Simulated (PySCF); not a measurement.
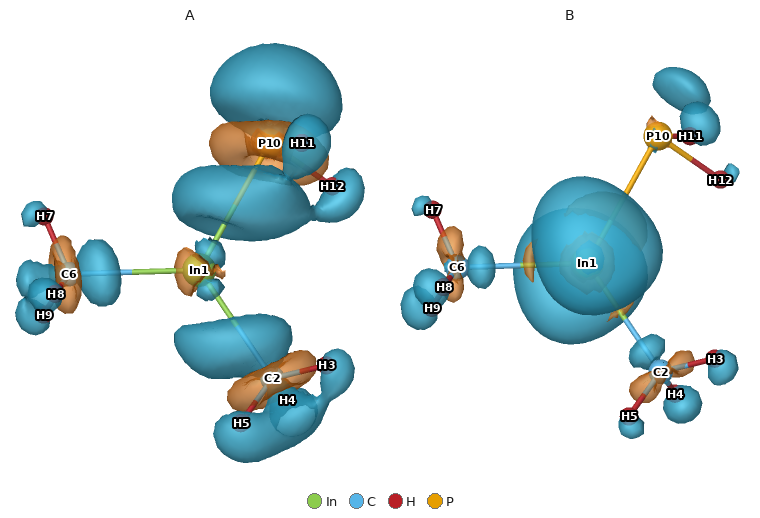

*InMe2(PH2) (C$_{2}$H$_{8}$InP). The two Fukui functions at ±0.02 e/Å³ (light blue positive, orange negative).*

PySCF calculation, CAM-B3LYP/def2-SVP, gas phase; geometry: GFN2-xTB. Core potentials replace the inner electrons of In; spin–orbit coupling isn't included. No frequency check shows the geometry to be a minimum. GFN2-xTB bond lengths at metals and heavier atoms can be off by up to 0.1 Å and shapes distorted, which carries into these values.

Q: Which panel is f⁻ (electron removed) and which f⁺ (electron added)?

A: A is f⁻, B is f⁺. f⁻ (Hirshfeld-condensed) is largest on P10 (0.36); the vertical ionisation energy is 8.48 eV. f⁺ (Hirshfeld-condensed) is largest on In1 (0.55); the vertical electron affinity is −0.25 eV (the stability of the anion's solution wasn't checked; negative, but this basis has no diffuse functions, so it doesn't show that the anion is unbound).

Q: What chemical potential and hardness follow from the two energies?

A: μ = −(I + A)/2 = −4.12 eV and η = I − A = 8.73 eV.

The PySCF run took 4.2 min on 1 thread of Arm Neoverse V2 (shared host), peak memory 0.68 GiB.
